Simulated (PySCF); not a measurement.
# A workflow on C2HBClF (SMILES FC1=C(Cl)B1)

Aim: a geometry optimisation (HF-D3(BJ)/CRENBL), then vibrational wavenumbers, then the energy (MP2/cc-pVDZ-F12), then attachment energies (EOM-CCSD/6-31G) of C2HBClF. Input form: a Python script.

The calculation is run with PySCF 2.14.0.

### 1 The system as given

The species is C2HBClF (6 atoms), meant as a singlet with charge 0. SMILES: `FC1=C(Cl)B1`. The shape comes from a force field and isn't a relaxed structure. The run starts from this shape.

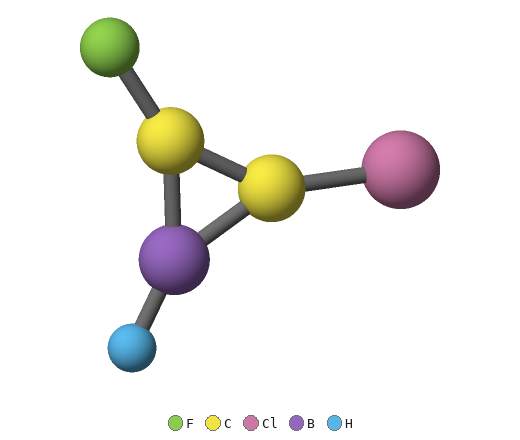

Viewed from a chosen angle; fluorine green, carbon yellow, chlorine pink, boron purple, hydrogen blue.

### 2 A geometry optimisation at HF-D3(BJ)/CRENBL (core potential) (run 1)

Input file run.py:

```python
from pyscf import gto
from pyscf.geomopt.geometric_solver import kernel as optimise

mol = gto.Mole()
mol.atom = '''
F    1.480500  -1.600000   0.622900
C    0.557800  -0.576400   0.262300
C   -0.529800  -0.125600  -0.567500
Cl  -1.560800  -0.430400  -1.853700
B    0.044000   0.802200   0.458100
H    0.050400   1.866300   1.031800
'''
mol.max_memory = 1860
mol.verbose = 3
mol.charge = 0
mol.spin = 0
mol.ecp = {'F': 'crenbl', 'C': 'crenbl', 'Cl': 'crenbl', 'B': 'crenbl'}
mol.basis = 'crenbl'
mol.build()

mf = mol.RHF()
mf.disp = 'd3bj'
converged, mol_eq = optimise(mf, maxsteps=100)
print('converged:', converged)
print(mol_eq.tostring())

mf.reset(mol_eq)
mol = mol_eq
mf.kernel()
energy = mf.e_tot
print('E = %.10f Eh' % energy)
```

On the command line:

```
$ OMP_NUM_THREADS=1 python run.py
```

The log of the run:

```text
maxiter                   100
[... 40 lines left out ...]
> Will converge when all 5 criteria are reached:
[... 30 lines left out ...]
Step    0 : Gradient = 5.924e-02/1.185e-01 (rms/max) Energy = -52.7552842965
[... 57 lines left out ...]
converged SCF energy = -52.7798143076351
[... 68 lines left out ...]
converged SCF energy = -52.7798470324931
[... 58 lines left out ...]
Converged! =D
[... 1 line left out ...]
converged: True
F           1.29359760       -1.59792173        0.44959612
C           0.54034794       -0.51630614        0.26436989
C          -0.44673615       -0.09431437       -0.51432333
Cl         -1.46142582       -0.59697182       -1.81694838
B           0.05658419        0.85600725        0.50780225
H           0.05973224        1.88560681        1.06340344
converged SCF energy = -52.7798486827926
E = -52.7798486828 Eh
```

Wall time 17 s (1 thread of Arm Neoverse V2, shared host); peak memory 0.19 GiB.

The path in brief:

```
step  energy from the first frame kept (eV)  largest force (eV/Å)
   0                                 0.0000                6.0928
   1                                -0.6250                1.6674
   2                                -0.6597                0.2357
   3                                -0.6675                0.1108
   4                                -0.6682                0.0559
   5                                -0.6683                0.0411
   6                                -0.6684                0.0243
   7                                -0.6684                0.0109
   8                                -0.6684                0.0044
```

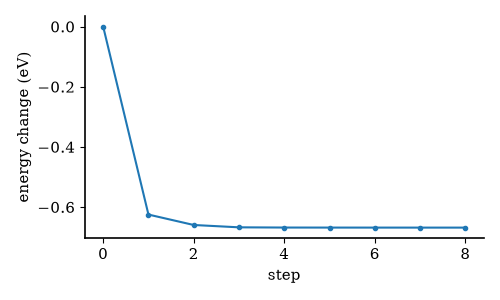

Energy along the run.

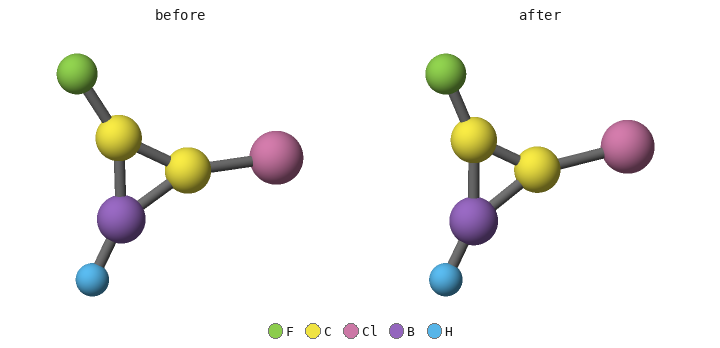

Before and after, at one scale.

After the run. Bond lengths: F1–C2 1.331 Å, C2–C3 1.326 Å, C3–Cl4 1.726 Å, C2–B5 1.475 Å, C3–B5 1.484 Å, B5–H6 1.170 Å. Angles: F1–C2–C3 139.6°, F1–C2–B5 156.7°, C3–C2–B5 63.7°, C2–C3–Cl4 142.0°, C2–C3–B5 63.1°, Cl4–C3–B5 154.9°, C2–B5–C3 53.3°, C2–B5–H6 153.6°, C3–B5–H6 153.1°.

### 3 Vibrational wavenumbers at HF-D3(BJ)/CRENBL (core potential) (run 2)

Input file calc.py:

```python
import numpy
from pyscf import gto, symm
from pyscf.hessian import thermo

mol = gto.M(
    atom='''
F        1.575344      -1.069618       1.028996
C        0.822094       0.011998       0.843770
C       -0.164990       0.433990       0.065077
Cl      -1.179680      -0.068668      -1.237548
B        0.338330       1.384311       1.087202
H        0.341478       2.413911       1.642803
''',
    ecp={'F': 'crenbl', 'C': 'crenbl', 'Cl': 'crenbl', 'B': 'crenbl'},
    verbose=3,
    max_memory=1860,
    basis='crenbl',
)

calc0 = mol.RHF()
calc0.disp = 'd3bj'
calc0.kernel()

energy = calc0.e_tot
print('E(%s) = %.9f' % ('HF', energy))
hess = calc0.Hessian().kernel()
modes = thermo.harmonic_analysis(mol, hess)
print('frequencies (1/cm)', numpy.round(modes['freq_wavenumber'], 1))
symm.geom.TOLERANCE = 1e-3  # for the symmetry number
th = thermo.thermo(calc0, modes['freq_au'], 1200, 101325)
thermo.dump_thermo(mol, th)
```

On the command line:

```
$ OMP_NUM_THREADS=1 python calc.py
```

The log of the run:

```text
converged SCF energy = -52.7798486828237
E(HF) = -52.779848683

WARN: DFTD3 does not support analytical Hessian, using finite difference

WARN: Mole.unit (angstrom) is changed to Bohr

frequencies (1/cm) [ 201.1  296.4  466.   565.5  658.   850.1  867.2  940.6 1290.7 1379.
 1898.6 2859.2]
temperature 1200.0000 [K]
pressure 101325.00 [Pa]
Rotational constants [GHz] 8.99685 2.53484 1.97764
Symmetry number 1
Zero-point energy (ZPE) 0.02796 [Eh]   73404.738 [J/mol]
                           tot       elec      trans        rot        vib
Entropy [J/mol/K]       433.518      0.000    193.850    127.694    111.973
Cv [J/mol/K]            110.537      0.000     12.472     12.472     85.594
Cp [J/mol/K]            118.851      0.000     20.786     12.472     85.594
Internal energy [J/mol]                     14966.028  14966.028 140139.148
Internal energy [Eh]   -52.71507  -52.77985
Enthalpy [J/mol]                            24943.380  14966.028 140139.148
Enthalpy [Eh]          -52.71127
Gibbs free energy [J/mol]                  -207676.925 -138267.069   5771.366
Gibbs free energy [Eh] -52.90941
```

Wall time 15 s (1 thread of Arm Neoverse V2, shared host); peak memory 0.18 GiB.

### 4 A single-point energy at MP2/cc-pVDZ-F12 (run 3)

Input file input.py:

```python
from pyscf import gto, mp

molecule = gto.Mole()
molecule.atom = '''
F        1.293598      -1.597922       0.449596
C        0.540348      -0.516306       0.264370
C       -0.446736      -0.094314      -0.514323
Cl      -1.461426      -0.596972      -1.816948
B        0.056584       0.856007       0.507802
H        0.059732       1.885607       1.063403
'''
molecule.spin = 0
molecule.max_memory = 1860
molecule.charge = 0
molecule.verbose = 3
molecule.basis = 'cc-pvdz-f12'
molecule.build()

mf = molecule.RHF()
mf.kernel()

pt = mp.MP2(mf, frozen=9).run()
etot = pt.e_tot
print('E = %.10f Eh' % etot)
```

On the command line:

```
$ OMP_NUM_THREADS=1 python input.py
```

The log of the run:

```text
converged SCF energy = -659.948293679361
E(RMP2) = -660.697806997749  E_corr = -0.749513318388165
E(SCS-RMP2) = -660.675393847229  E_corr = -0.727100167867436
E = -660.6978069977 Eh
```

It took 12 s on 1 thread of Arm Neoverse V2, shared host; peak memory 1.1 GiB.

### 5 Attachment energies at EOM-CCSD/6-31G (root kind ea) (run 4)

Input file run.py:

```python
import numpy
from pyscf import gto, cc

mol = gto.Mole()
mol.atom = [
    ('F', (1.293598, -1.597922, 0.449596)),
    ('C', (0.540348, -0.516306, 0.264370)),
    ('C', (-0.446736, -0.094314, -0.514323)),
    ('Cl', (-1.461426, -0.596972, -1.816948)),
    ('B', (0.056584, 0.856007, 0.507802)),
    ('H', (0.059732, 1.885607, 1.063403)),
]
mol.verbose = 3
mol.max_memory = 1860
mol.basis = '6-31g'
mol.build()

mf = mol.RHF()
mf.kernel()

mycc = cc.CCSD(mf, frozen=9)
mycc.kernel()
etot = mycc.e_tot
print('E(%s) = %.9f' % ('EOM-CCSD', etot))

e, vec = mycc.eaccsd(nroots=4)
roots = numpy.atleast_1d(e) * 27.211386
print('EOM-EA-CCSD roots (eV)')
for i, w in enumerate(roots, 1):
    print('%3d %10.4f' % (i, w))
```

On the command line:

```
$ OMP_NUM_THREADS=1 python run.py
```

The log of the run:

```text
converged SCF energy = -659.73990006815
E(CCSD) = -660.1450124517311  E_corr = -0.405112383581044
E(EOM-CCSD) = -660.145012452
EOM-EA-CCSD roots (eV)
  1     2.5522
  2     3.1237
  3     3.4508
  4     5.4361
```

Wall time 3.3 s (1 thread of Arm Neoverse V2, shared host); peak memory 0.16 GiB.

### 6 Results

```
                                                                        quantity              value
                                run 1, HF-D3(BJ)/CRENBL: total energy at the end       -52.77985 Eh
                                          run 1, HF-D3(BJ)/CRENBL: dipole moment             1.49 D
                                            run 1, HF-D3(BJ)/CRENBL: HOMO energy          -11.67 eV
                                            run 1, HF-D3(BJ)/CRENBL: LUMO energy            3.04 eV
                                          run 1, HF-D3(BJ)/CRENBL: HOMO–LUMO gap           14.71 eV
                                      run 1, HF-D3(BJ)/CRENBL: dispersion energy      -97.48 kJ/mol
                             run 2, HF-D3(BJ)/CRENBL: lowest harmonic wavenumber           201 cm⁻¹
                            run 2, HF-D3(BJ)/CRENBL: highest harmonic wavenumber          2859 cm⁻¹
                                      run 2, HF-D3(BJ)/CRENBL: zero-point energy        73.4 kJ/mol
run 2, HF-D3(BJ)/CRENBL: ideal-gas entropy at 1200 K (symmetry number 1 as used)  103.6 cal/(mol K)
                                            run 3, MP2/cc-pVDZ-F12: total energy      -660.69781 Eh
                    run 3, MP2/cc-pVDZ-F12: dipole moment (Hartree–Fock density)             1.09 D
                     run 3, MP2/cc-pVDZ-F12: HOMO energy (Hartree–Fock orbitals)          -11.58 eV
                     run 3, MP2/cc-pVDZ-F12: LUMO energy (Hartree–Fock orbitals)            1.12 eV
                   run 3, MP2/cc-pVDZ-F12: HOMO–LUMO gap (Hartree–Fock orbitals)           12.70 eV
             run 3, MP2/cc-pVDZ-F12: correlation energy (9 core orbitals frozen)         -749.5 mEh
                        run 4, EOM-CCSD/6-31G: ground-state or mean-field energy      -660.14501 Eh
                     run 4, EOM-CCSD/6-31G: dipole moment (Hartree–Fock density)             1.49 D
                      run 4, EOM-CCSD/6-31G: HOMO energy (Hartree–Fock orbitals)          -11.61 eV
                      run 4, EOM-CCSD/6-31G: LUMO energy (Hartree–Fock orbitals)            3.64 eV
                    run 4, EOM-CCSD/6-31G: HOMO–LUMO gap (Hartree–Fock orbitals)           15.25 eV
              run 4, EOM-CCSD/6-31G: correlation energy (9 core orbitals frozen)         -405.1 mEh
                                            run 4, EOM-CCSD/6-31G: T1 diagnostic              0.013
                  run 4, EOM-CCSD/6-31G: lowest attachment energy, E(N+1) − E(N)            2.55 eV
```

The optimisation (run 1, HF-D3(BJ)/CRENBL) took 8 steps and changed the energy by -0.668 eV. Mulliken charges (run 1, HF-D3(BJ)/CRENBL) run from -0.31 on F1 to +0.23 on B5. All 12 modes (run 2, HF-D3(BJ)/CRENBL) are real, so the shape is a minimum at this level. A positive attachment energy means an unbound electron; such a root is set by the basis.
